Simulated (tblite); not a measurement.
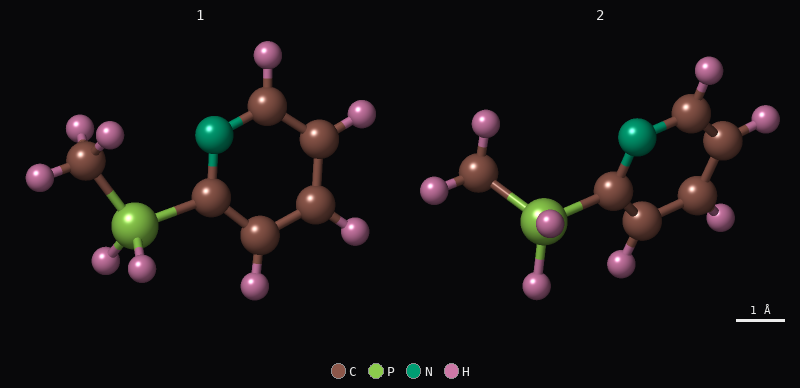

Two geometries of C$_{6}$H$_{9}$NP (charge +1), drawn at one scale. One is the start of a relaxation, the other its converged end. A ball-and-stick model, seen at a tilt.

Theory: GFN2-xTB geometry optimisation, gas phase in tblite. 

Question: Which one is relaxed?

Answer: Structure 1 is the relaxed one. The largest move after the best rigid fit is that of an H atom, 1.38 Å. Largest moves by element: H 1.38 Å, N 0.91 Å, C 0.80 Å, P 0.55 Å. Among the contacts that change: C–P 1.754 → 1.804 Å, H–P 1.420 → 1.378 Å, C–N 1.361 → 1.326 Å, C–P 1.807 → 1.790 Å. Bond angles that change, for instance: P–C–N 116.4° → 110.2°, P–C–C 121.2° → 125.2°, C–C–C 119.9° → 116.8°. Groups turn about C–P by about 75°. The energy falls by 5.60 kcal/mol in 169 geometry steps.

Run time: the GFN2-xTB geometry optimisation behind this (17 atoms in its input) took 1.2 s of wall time on one thread of Arm Neoverse V1, with a peak memory of 0.18 GiB. The host was shared with other jobs.
